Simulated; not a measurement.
# SrZrO3 (model cell, started as cubic perovskite with Zr in the octahedra): phonons and vibrational spectra

How does SrZrO3 (model cell, started as cubic perovskite with Zr in the octahedra) vibrate, and is this structure a minimum?

Calculated with an electronic-structure code; DFT LDA, scalar-relativistic, plane waves, PAW; PAW set soft_1.

The structure was built from a prototype and need not be the compound's stable phase.

### Step 1. The starting structure

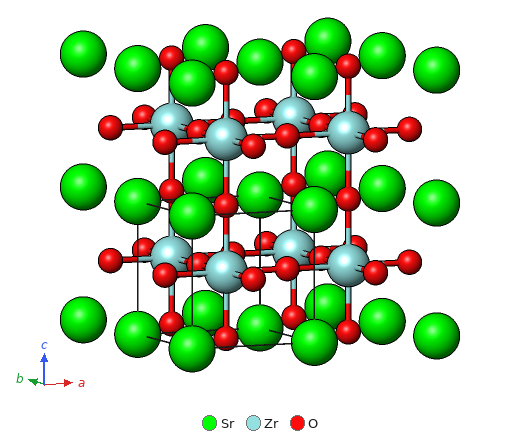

The starting structure, seen slightly off an axis (strontium green, zirconium light teal, oxygen red). 2×2×2 cells are drawn. Some periodic images of atoms are drawn too.

### Step 2. Bringing the structure to rest

Harmonic phonons are second derivatives at a point where the forces vanish, and they are wanted at zero stress, so atoms and cell are relaxed first.

input.yaml

```yaml
crystal:
  lattice:
    - [4.13, 0.0, 0.0]
    - [0.0, 4.13, 0.0]
    - [0.0, 0.0, 4.13]
  atoms:
    - { symbol: Sr, position: [0.0, 0.0, 0.0] }
    - { symbol: Zr, position: [0.5, 0.5, 0.5] }
    - { symbol: O, position: [0.5, 0.5, 0.0] }
    - { symbol: O, position: [0.5, 0.0, 0.5] }
    - { symbol: O, position: [0.0, 0.5, 0.5] }
kpoints:
  mp_grid: { grid: [6, 6, 6] }
hamiltonian:
  xc: lda
  pseudopotentials: { kind: paw, paw: { folder: soft_1 }, xc_functional: pbe }
scf:
  occupations: { method: gaussian, width: 0.02 }
output:
  forces: true
  stress: true
  eigenvalues: true
relax:
  adjacent_minimum: "off"
  f_tol: 0.005
  max_steps: 80
  cell: { stress_tol: 0.05 }
```

The run is started by

```console
$ dft run input.yaml --threads 4 --pin off --max-ram 16384MiB --backend cpu --events-out ev --progress --plain --runs-dir out
```

Numbers of over 12 decimals in the logs are rounded to 6 here.

Log:

```text
Engine: dft, x86_64-unknown-linux-gnu
Pseudopotentials: kind: paw
Pseudopotential: Sr, paw, valence charge 10, recommended cutoff 420 eV (normal), soft_1/Sr.paw
Pseudopotential: Zr, paw, valence charge 12, recommended cutoff 420 eV (normal), soft_1/Zr.paw
Pseudopotential: O, paw, valence charge 6, recommended cutoff 420 eV (normal), soft_1/O.paw
Functional definition: SPW92
  exchange = slater_x
  correlation = pw_c
Crystal: 5 atoms, lattice volume = 70.445 Å³
Basis set: ecut = 420 eV, 1357 PW (Γ)
Bands: 25, of which v1, the nominal top of the filled ones, is band 20 counted from 1 (19 counted from 0)
Symmetry: 48 space group operations
Space group: Pm-3m (ITA 221), of the structure as read, at distance tolerance 4.1e-5 Å
k-points: 20 of 216
Non-local potential: Sr, projectors of the file, l = 0: 3, l = 1: 2, l = 2: 2
Non-local potential: Zr, projectors of the file, l = 0: 3, l = 1: 2, l = 2: 2, l = 3: 1
Non-local potential: O, projectors of the file, l = 0: 2, l = 1: 2, l = 2: 1
PAW form: soft (Blöchl's): semilocal exchange-correlation on the pseudo side does not see the compensation charge
PAW frozen core: Sr, regenerated for the run's functional, and the local potential with it (the file was generated under x = pbe(κ = 0.804, μ = 0.219515), c = pbe(β = 0.066725))
PAW frozen core: Zr, regenerated for the run's functional, and the local potential with it (the file was generated under x = pbe(κ = 0.804, μ = 0.219515), c = pbe(β = 0.066725))
PAW frozen core: O, regenerated for the run's functional, and the local potential with it (the file was generated under x = pbe(κ = 0.804, μ = 0.219515), c = pbe(β = 0.066725))
PAW one-centre angular grid: Sr, 110 points (default); XC on 64 Gauss nodes
PAW one-centre angular grid: Zr, 590 points (default); XC on 64 Gauss nodes
PAW one-centre angular grid: O, 110 points (default); XC on 64 Gauss nodes
Initial density: superposition of atomic densities (chi_scale 0.1, normalization cell, long waves kept (reshape's long-wave potential 0.00 eV rms))
Initial wavefunctions: pseudopotential atomic-orbital guess
Functional: x = slater, c = lda
SCF iter   1: F=—  HF=-9197.166416 eV  |F-HF|=—  |Δ(HF+E_count)|=         —  Δρ=5.69e-2  dr2=1.55e0  ethr=3.10e-3  ⟨swp⟩=8.7  Hψ=2931  notcnv=0
preconditioner: auto → Resta (q_TF=auto, 2.483 Å⁻¹)  ε∞=3.7  [insulator: Δε(μ)=2.675 eV  Ē_g=16.153 eV  σ=0.020 eV  W_gap=1.00  n_scr=18 (ndim 8)  ℏωp=26.5 eV  f_vac=0.000  D(μ)=0.00/eV (n_scr^D=0)  ε∞_Penn≈3.7]
SCF iter   2: F=—  HF=-9196.895391 eV  |F-HF|=—  |Δ(HF+E_count)|=   2.71e-1  Δρ=2.51e-2  dr2=4.07e-1  ethr=3.10e-3  ⟨swp⟩=2.7  Hψ=999  notcnv=0  defer=20
SCF iter   3: F=—  HF=-9196.846170 eV  |F-HF|=—  |Δ(HF+E_count)|=   4.92e-2  Δρ=1.36e-2  dr2=8.82e-2  ethr=1.02e-3  ⟨swp⟩=2.1  Hψ=854  notcnv=0  defer=20
SCF iter   4: F=—  HF=-9196.833354 eV  |F-HF|=—  |Δ(HF+E_count)|=   1.28e-2  Δρ=2.70e-3  dr2=3.24e-3  ethr=2.20e-4  ⟨swp⟩=2.7  Hψ=903  notcnv=0  defer=20
SCF iter   5: F=—  HF=-9196.833943 eV  |F-HF|=—  |Δ(HF+E_count)|=   5.90e-4  Δρ=2.73e-4  dr2=4.00e-5  ethr=8.11e-6  ⟨swp⟩=2.0  Hψ=936  notcnv=0  defer=20
SCF iter   6: F=—  HF=-9196.833966 eV  |F-HF|=—  |Δ(HF+E_count)|=   2.26e-5  Δρ=7.18e-5  dr2=3.67e-6  ethr=9.99e-8  ⟨swp⟩=2.6  Hψ=898  notcnv=0  defer=20
SCF iter   7: F=—  HF=-9196.833968 eV  |F-HF|=—  |Δ(HF+E_count)|=   1.64e-6  Δρ=1.25e-5  dr2=1.47e-7  ethr=9.18e-9  ⟨swp⟩=2.6  Hψ=806  notcnv=0  defer=20
SCF iter   8: F=-9196.833968 eV  HF=-9196.833968 eV  |F-HF|=9.30e-10  |Δ(HF+E_count)|=   1.57e-8  Δρ=2.12e-6  dr2=2.83e-9  ethr=2.50e-10  ⟨swp⟩=12.5  Hψ=2407  notcnv=0
SCF 1 converged in 8 iterations: F = -9196.833968 eV  dr2 = 2.83e-9
  greatest PAW one-centre occupation: 0.995 electrons in one spin orbital (limit 2), on the Zr atom at site 1 (counted from 0), in its partial waves of l = 0
relax step   1: F+E_penalty+E_count = -9196.83396762 eV  Δ(F+E_penalty+E_count) = +0.000e0 eV  max|allowed force component| = 1.311e-29 eV/Å  Δτ_max = 0.0000 Å  P = -4.189 GPa  Ω = 70.445 Å³  (8 SCF iters, dr2 threshold 1.00e-7 eV, accepted)
Crystal: 5 atoms, lattice volume = 68.046 Å³
Initial density: handed on by an earlier stage of this run
Initial wavefunctions: those handed on with the density
iter 1 solved again at ethr=2.01e-5 eV; its pass at ethr=3.10e-3 eV (dr2=8.02e-3 eV) is discarded
SCF iter   1: F=—  HF=-9196.861798 eV  |F-HF|=—  |Δ(HF+E_count)|=         —  Δρ=4.13e-3  dr2=8.70e-3  ethr=2.01e-5  ⟨swp⟩=1.6  Hψ=2870  notcnv=0
preconditioner: auto → Resta (q_TF=auto, 2.497 Å⁻¹)  ε∞=3.7  [insulator: Δε(μ)=3.347 eV  Ē_g=16.348 eV  σ=0.020 eV  W_gap=1.00  n_scr=18 (ndim 8)  ℏωp=27.0 eV  f_vac=0.000  D(μ)=0.00/eV (n_scr^D=0)  ε∞_Penn≈3.7]
SCF iter   2: F=—  HF=-9196.859349 eV  |F-HF|=—  |Δ(HF+E_count)|=   2.45e-3  Δρ=1.42e-3  dr2=1.39e-3  ethr=2.01e-5  ⟨swp⟩=2.3  Hψ=838  notcnv=0
SCF iter   3: F=—  HF=-9196.858934 eV  |F-HF|=—  |Δ(HF+E_count)|=   4.14e-4  Δρ=7.06e-4  dr2=2.91e-4  ethr=3.47e-6  ⟨swp⟩=2.2  Hψ=768  notcnv=0
SCF iter   4: F=—  HF=-9196.858839 eV  |F-HF|=—  |Δ(HF+E_count)|=   9.50e-5  Δρ=1.29e-4  dr2=8.06e-6  ethr=7.28e-7  ⟨swp⟩=2.0  Hψ=788  notcnv=0
SCF iter   5: F=-9196.858841 eV  HF=-9196.858841 eV  |F-HF|=4.18e-8  |Δ(HF+E_count)|=   1.32e-6  Δρ=1.87e-5  dr2=2.11e-7  ethr=1.25e-9  ⟨swp⟩=5.9  Hψ=2979  notcnv=0
SCF 2 converged in 5 iterations: F = -9196.858841 eV  dr2 = 2.11e-7
relax step   2: F+E_penalty+E_count = -9196.85884082 eV  Δ(F+E_penalty+E_count) = -2.487e-2 eV  max|allowed force component| = 1.578e-29 eV/Å  Δτ_max = 0.0000 Å  P = +1.871 GPa  Ω = 68.046 Å³  energy of the carried Pulay correction = +6.190e-3 eV  (5 SCF iters, dr2 threshold 5.00e-7 eV, accepted)
Crystal: 5 atoms, lattice volume = 68.769 Å³
iter 1 solved again at ethr=2.67e-6 eV; its pass at ethr=3.10e-3 eV (dr2=1.07e-3 eV) is discarded
SCF iter   1: F=—  HF=-9196.861280 eV  |F-HF|=—  |Δ(HF+E_count)|=         —  Δρ=1.30e-3  dr2=8.76e-4  ethr=2.67e-6  ⟨swp⟩=2.0  Hψ=2795  notcnv=0
preconditioner: auto → Resta (q_TF=auto, 2.493 Å⁻¹)  ε∞=3.7  [insulator: Δε(μ)=3.327 eV  Ē_g=16.279 eV  σ=0.020 eV  W_gap=1.00  n_scr=18 (ndim 8)  ℏωp=26.9 eV  f_vac=0.000  D(μ)=0.00/eV (n_scr^D=0)  ε∞_Penn≈3.7]
SCF iter   2: F=—  HF=-9196.861028 eV  |F-HF|=—  |Δ(HF+E_count)|=   2.52e-4  Δρ=4.43e-4  dr2=1.39e-4  ethr=2.19e-6  ⟨swp⟩=2.0  Hψ=728  notcnv=0
SCF iter   3: F=—  HF=-9196.860989 eV  |F-HF|=—  |Δ(HF+E_count)|=   3.85e-5  Δρ=2.20e-4  dr2=2.90e-5  ethr=3.47e-7  ⟨swp⟩=2.5  Hψ=820  notcnv=0
SCF iter   4: F=—  HF=-9196.860980 eV  |F-HF|=—  |Δ(HF+E_count)|=   9.23e-6  Δρ=3.92e-5  dr2=7.24e-7  ethr=7.26e-8  ⟨swp⟩=2.1  Hψ=794  notcnv=0
SCF iter   5: F=-9196.860980 eV  HF=-9196.860980 eV  |F-HF|=3.57e-9  |Δ(HF+E_count)|=   1.02e-7  Δρ=5.52e-6  dr2=1.84e-8  ethr=1.25e-9  ⟨swp⟩=6.8  Hψ=2413  notcnv=0
SCF 3 converged in 5 iterations: F = -9196.860980 eV  dr2 = 1.84e-8
relax step   3: F+E_penalty+E_count = -9196.86098008 eV  Δ(F+E_penalty+E_count) = -2.139e-3 eV  max|allowed force component| = 5.959e-30 eV/Å  Δτ_max = 0.0000 Å  P = -0.069 GPa  Ω = 68.769 Å³  energy of the carried Pulay correction = +4.302e-3 eV  (5 SCF iters, dr2 threshold 5.00e-7 eV, accepted)
[...]
relax step   4: F+E_penalty+E_count = -9196.86105325 eV  Δ(F+E_penalty+E_count) = -7.317e-5 eV  max|allowed force component| = 2.735e-30 eV/Å  Δτ_max = 0.0000 Å  P = -0.001 GPa  Ω = 68.743 Å³  energy of the carried Pulay correction = +4.369e-3 eV  (4 SCF iters, dr2 threshold 1.19e-8 eV, accepted)
[...]
relax step   5: F+E_penalty+E_count = -9196.85724052 eV  Δ(F+E_penalty+E_count) = +3.813e-3 eV  max|allowed force component| = 2.468e-30 eV/Å  Δτ_max = 0.0000 Å  P = -0.107 GPa  Ω = 68.743 Å³  stress off target by 1.07e-1 GPa  SCF on the basis re-selected at this cell (its energy is not comparable with the rows above)  (5 SCF iters)
[...]
relax step   6: F+E_penalty+E_count = -9196.85735894 eV  Δ(F+E_penalty+E_count) = -1.184e-4 eV  max|allowed force component| = 5.448e-29 eV/Å  Δτ_max = 0.0000 Å  P = -0.001 GPa  Ω = 68.702 Å³  energy of the carried Pulay correction = +1.047e-4 eV  (4 SCF iters, dr2 threshold 2.86e-8 eV, accepted)
iter 1 solved again at ethr=2.53e-6 eV; its pass at ethr=3.10e-3 eV (dr2=1.01e-3 eV) is discarded
SCF iter   1: F=—  HF=-9196.857359 eV  |F-HF|=—  |Δ(HF+E_count)|=         —  Δρ=2.90e-6  dr2=3.58e-9  ethr=2.53e-6  ⟨swp⟩=3.2  Hψ=4225  notcnv=0
eigensolver tolerance schedule: the retry pair's looser diagonalisation over-reported the residual by 282463.95 of it (diagonalisation noise at an unbounded share of the residual, at the tolerance the schedule requests for it); recorded, not acted on — ethr = c·dr2/N_el stays at c = 1.0e-1
SCF iter   2: F=—  HF=-9196.857359 eV  |F-HF|=—  |Δ(HF+E_count)|=   4.43e-7  Δρ=2.14e-6  dr2=2.47e-9  ethr=8.96e-12  ⟨swp⟩=5.0  Hψ=1795  notcnv=0
SCF iter   3: F=—  HF=-9196.857359 eV  |F-HF|=—  |Δ(HF+E_count)|=  3.31e-10  Δρ=1.25e-6  dr2=7.24e-10  ethr=6.17e-12  ⟨swp⟩=2.4  Hψ=784  notcnv=0
SCF iter   4: F=—  HF=-9196.857359 eV  |F-HF|=—  |Δ(HF+E_count)|=  3.27e-11  Δρ=7.10e-7  dr2=2.10e-10  ethr=1.81e-12  ⟨swp⟩=2.0  Hψ=875  notcnv=0
SCF iter   5: F=-9196.857359 eV  HF=-9196.857359 eV  |F-HF|=3.27e-11  |Δ(HF+E_count)|=  3.27e-11  Δρ=3.26e-7  dr2=3.96e-11  ethr=1.00e-12  ⟨swp⟩=3.8  Hψ=2091  notcnv=0
SCF 7 converged in 5 iterations: F = -9196.857359 eV  dr2 = 3.96e-11
relax step   7: F+E_penalty+E_count = -9196.85735894 eV  Δ(F+E_penalty+E_count) = -1.455e-10 eV  max|allowed force component| = 3.250e-29 eV/Å  Δτ_max = 0.0000 Å  P = -0.002 GPa  Ω = 68.702 Å³  stress off target by 1.82e-3 GPa  SCF on the basis re-selected at this cell (its energy is not comparable with the rows above)  (5 SCF iters)
basis re-selected at this cell: Δ(F+E_penalty+E_count) = -1.455e-10 eV, ΔP = -0.001 GPa vs the last step (what re-selecting the basis moved, of the pressure what is left beyond the Pulay correction that the steps carried, after the strain that the cell walked since its last selection, with what the two solves' SCF thresholds leave and, on support functions, any second-order correction that the steps lacked; it is no  [...]
SCF converged after 5 iterations
Free energy (F): -9196.857359 eV
Harris-Foulkes:  -9196.857359 eV  (|F-HF|=3.27e-11)
Internal energy: -9196.857359 eV  (E = F + TS)
E sigma→0 (E₀):  -9196.857359 eV
Fermi energy:    10.779766 eV
--- Per-component energies (eV) ---
  E_band       = -163.403080
  E_kinetic    = 1057.759157
  E_local      = -2245.297589  (includes V_loc(G=0)·N_el)
  E_nonlocal   = 476.047279
  E_hartree    = 718.547313
  E_xc         = -541.984406
  E_vxc        = -614.339822  (∫ρ·V_xc dr)
  E_paw        = -5906.177011  (= ΣΔE_a)
  E_vpaw       = -274.669030  (= ΣTr[D̂ρ^β])
  E_aug_tail   = 0.002331  (compensation charges beyond the density's cutoff)
  E_ewald      = -2756.709732
  E_core_change = 0.955299  (= ΣΔE_core)
  E_smearing   = -0.000000  (= −TS)
  E_closure    = 0.000000  (closes the sum)
  Σ components = -9196.857359   (vs F -9196.857359, Δ=0.00e0)
--- Forces (eV/Å), atoms counted from 1 ---
  atom   1  Sr     0.00000000     0.00000000    -0.00000000
  atom   2  Zr    -0.00000000     0.00000000    -0.00000000
  atom   3  O     -0.00000000     0.00000000     0.00000000
  atom   4  O      0.00000000     0.00000000     0.00000000
  atom   5  O     -0.00000000    -0.00000000     0.00000000
  max |Σ_I F_I| component: 5.10e-29 eV/Å
--- Stress (GPa, compression-positive) ---
       -0.001825      -0.000000       0.000000
       -0.000000      -0.001825       0.000000
        0.000000       0.000000      -0.001825
  P = ⅓ Tr σ = -0.0018 GPa (-0.018 kbar)
--- Band table (eV; the first three rows and the last of 20) ---
  k-point 0: bands = [... 16 lower, 8.0472, 8.8936, 8.8936, 8.8936, 12.4443, 12.4443, 12.4443, 13.7463, ... 1 higher]
  k-point 1: bands = [... 16 lower, 7.8505, 8.0427, 8.8349, 8.8349, 12.5470, 13.0968, 13.0968, 14.2843, ... 1 higher]
  k-point 2: bands = [... 16 lower, 7.3583, 7.5046, 8.7773, 8.7773, 12.7835, 14.4151, 14.4151, 15.1010, ... 1 higher]
  k-point 19: bands = [... 16 lower, 5.5662, 9.1152, 9.1152, 9.1152, 15.2975, 15.2975, 15.2975, 16.6863, ... 1 higher]
--- Relaxed structure (5 steps of the walk, 5 accepted, 2 SCFs on fresh bases) ---
  F+E_penalty+E_count = -9196.85735894 eV   max|allowed force component| = 3.250e-29 eV/Å   (the final SCF, on the basis selected at the relaxed cell)
  cell:  # Å, volume = 68.7022 Å³
    - [4.095656, 0, 0]
    - [0, 4.095656, 0.0]
    - [0, 0.0, 4.095656]
  atoms:
    - { symbol: Sr, position: [0, 0, 0] }
    - { symbol: Zr, position: [0.500000, 0.500000, 0.500000] }
    - { symbol: O, position: [0.500000, 0.500000, 0] }
    - { symbol: O, position: [0.500000, 0, 0.500000] }
    - { symbol: O, position: [0, 0.500000, 0.500000] }
```

The job ended after 2.6 s (4 threads of Intel Xeon 6975P-C (Granite Rapids), shared host; peak memory 0.43 GiB; 8.6 s of CPU time).

Step by step:

```tsv
step	energy less that of the first step (eV)	largest force component (eV/Å)	pressure (GPa)	volume (Å³)
1	0.0000	0.0000	-4.19	70.44
2	-0.0249	0.0000	1.87	68.05
3	-0.0270	0.0000	-0.07	68.77
4	-0.0271	0.0000	0.00	68.74
5*	-0.0233	0.0000	-0.11	68.74
6	-0.0234	0.0000	0.00	68.70
7*	-0.0234	0.0000	0.00	68.70
```

Relaxation steps marked * repeat the geometry before them on a plane-wave basis chosen anew for their cell, so energy and pressure can jump there.

The run keeps the 48 symmetry operations that it works with, so distortions that break them were not tested.

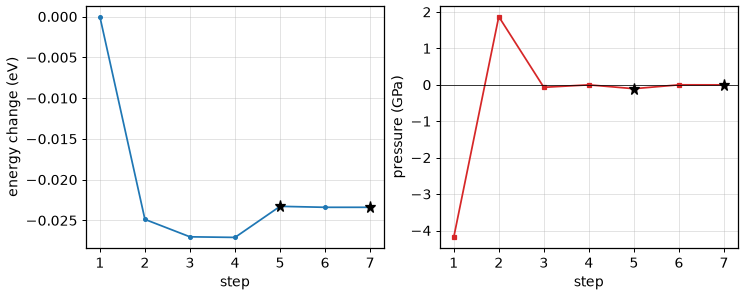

Energy and pressure along the relaxation. Stars mark steps on a basis chosen anew.

```tsv
conventional cell, symmetrised	before	after	change
a (Å)	4.130	4.096	-0.8 %
b (Å)	4.130	4.096	-0.8 %
c (Å)	4.130	4.096	-0.8 %
volume (Å³/atom)	14.09	13.74	-2.5 %
```

Final coordinates:

```xyz
5
Lattice="4.0957 0.0000 0.0000 0.0000 4.0957 0.0000 0.0000 0.0000 4.0957" Properties=species:S:1:pos:R:3 pbc="T T T"
Sr    0.0000    0.0000    0.0000
Zr    2.0478    2.0478    2.0478
O     2.0478    2.0478    0.0000
O     2.0478    0.0000    2.0478
O     0.0000    2.0478    2.0478
```

Numbers from this step:

```
pressure           : -0.001825 GPa
gap on the k-mesh  : 3.329 eV
volume per atom    : 13.74 Å³
direct gap on mesh : 3.551 eV
```

In this step the volume went from 14.09 to 13.74 Å³/atom.

### Step 3. Relaxing to small forces for the phonons

Phonons need a cell at rest on their own settings, so the relaxation is repeated with tight tolerances on forces and stress, using the mesh and the filling of the phonon run that follows.

input.yaml

```yaml
crystal:
  lattice:
    - [4.0956561794, 0.0, 0.0]
    - [0.0, 4.0956561794, 0.0]
    - [0.0, 0.0, 4.0956561794]
  atoms:
    - { symbol: Sr, position: [0.0, 0.0, 0.0] }
    - { symbol: Zr, position: [0.5, 0.5, 0.5] }
    - { symbol: O, position: [0.5, 0.5, 0.0] }
    - { symbol: O, position: [0.5, 0.0, 0.5] }
    - { symbol: O, position: [0.0, 0.5, 0.5] }
kpoints:
  mp_grid: { grid: [8, 8, 8] }
hamiltonian:
  xc: lda
  pseudopotentials: { kind: paw, paw: { folder: soft_1 }, xc_functional: pbe }
scf:
  occupations: { method: fixed }
output:
  forces: true
  stress: true
  eigenvalues: true
  write_density: true
  write_potential: true
  elf: true
  volumetric_format: npy
relax:
  adjacent_minimum: "off"
  f_tol: 0.001
  max_steps: 60
  cell: { stress_tol: 0.01 }
```

Log:

```text
[...]
Crystal: 5 atoms, lattice volume = 68.702 Å³
Basis set: ecut = 420 eV, 1357 PW (Γ)
Bands: 25, of which v1, the nominal top of the filled ones, is band 20 counted from 1 (19 counted from 0)
Symmetry: 48 space group operations
[...]
k-points: 35 of 512
[...]
--- Relaxed structure (1 steps of the walk, 1 accepted, 1 SCFs on fresh bases) ---
[...]
cell:  # Å, volume = 68.7022 Å³
    - [4.0956561794, 0.0, 0.0]
    - [0.0, 4.0956561794, 0.0]
    - [0.0, 0.0, 4.0956561794]
  atoms:
    - { symbol: Sr, position: [0.0, 0.0, 0.0] }
    - { symbol: Zr, position: [0.5, 0.5, 0.5] }
    - { symbol: O, position: [0.5, 0.5, 0.0] }
    - { symbol: O, position: [0.5, 0.0, 0.5] }
    - { symbol: O, position: [0.0, 0.5, 0.5] }
[key lines of the parts left out:]
SCF converged after 6 iterations
Free energy (F): -9196.857609 eV
Fermi energy:    9.115129 eV
P = ⅓ Tr σ = -0.0029 GPa (-0.029 kbar)
```

Run time: 1.3 s. Hardware: 4 threads; peak memory 0.43 GiB.

Little changed from the start: no atom moved by 0.005 Å and no cell edge by 0.1 %.

This step gave:

* pressure: -0.002898 GPa

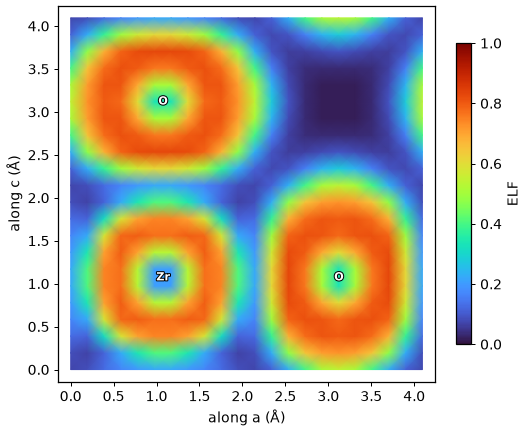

ELF in the ac plane at fractional y = 0.500, with atoms of Zr and O within 0.2 Å of it. It is the smooth field of the valence electrons, not physical close to the nuclei. The map starts off the cell's origin, so that atoms lie inside it.

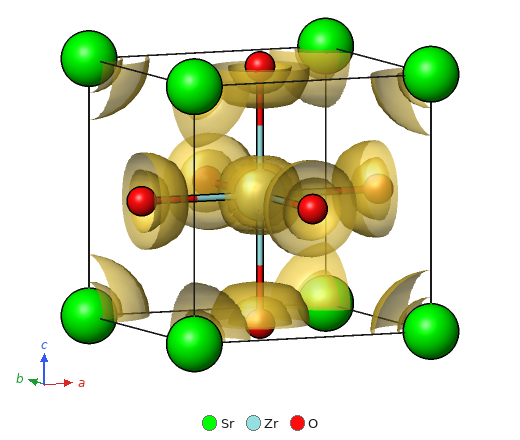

Surface of ELF = 0.78.

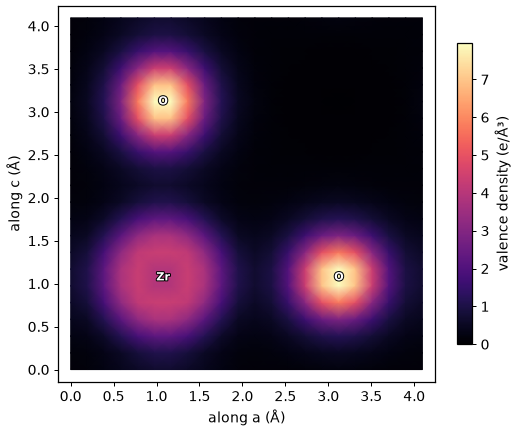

Valence density in the ac plane at fractional y = 0.500, with atoms of Zr and O within 0.2 Å of it. It is the smooth field of the valence electrons, not physical close to the nuclei. The map starts off the cell's origin, so that atoms lie inside it.

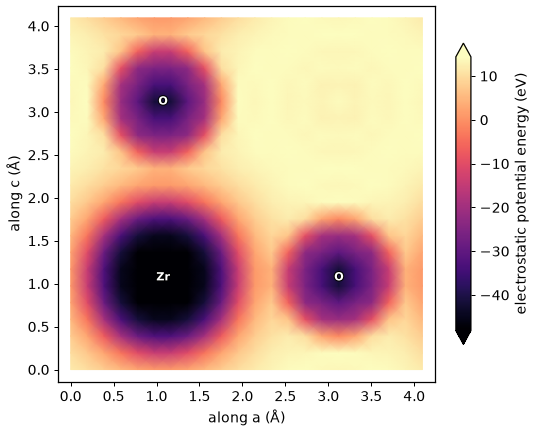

Electrostatic potential energy in the ac plane at fractional y = 0.500, with atoms of Zr and O within 0.2 Å of it. With pseudopotentials it is smooth inside the atoms' cores, unlike the true potential. The map starts off the cell's origin, so that atoms lie inside it.

The forces vanish by symmetry and the pressure is -0.003 GPa, within the tolerances set. The cell now holds 13.74 Å³/atom.

(Continued in part 2 of 2.)

[Logs are printed without paths, hosts, clocks, repeated set-up lines and the standing remarks that a program may print on its own settings, such as how far it seeks lower states.]

[Hosts, paths, dates, database ids (printed as entryN), source tags and the programs' standing remarks are cut or masked in the printed files.]
